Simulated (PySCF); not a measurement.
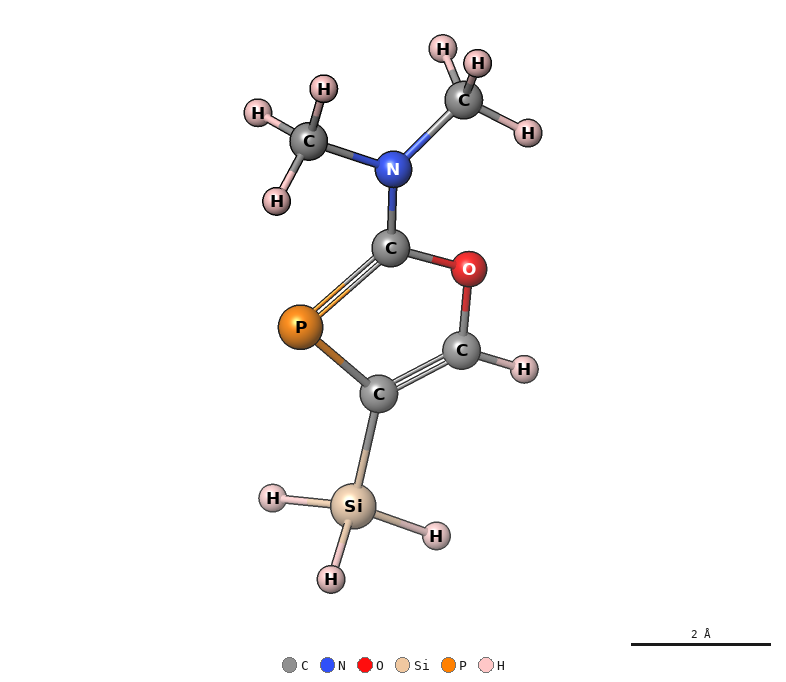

Atoms fade into the background with distance from the viewer. Computed geometry: PBE0-D3(BJ)/def2-SVP optimisation. No frequency run is at hand to confirm it as a minimum. Masses are those of the most abundant isotopes; constants are for the rigid equilibrium geometry.

What kind of rotor is it, and what are its rotational constants in GHz?

Answer. An asymmetric top (C1): A = 3.14, B = 0.652, C = 0.548 GHz. Ray's parameter κ is −0.92, close to the prolate limit.

The PBE0-D3(BJ)/def2-SVP geometry optimisation behind this (19 atoms in its input) took 3.3 min of wall time on one thread of Intel Xeon Platinum 8488C, with a peak memory of 0.81 GiB. The host was shared, so the time is rough.
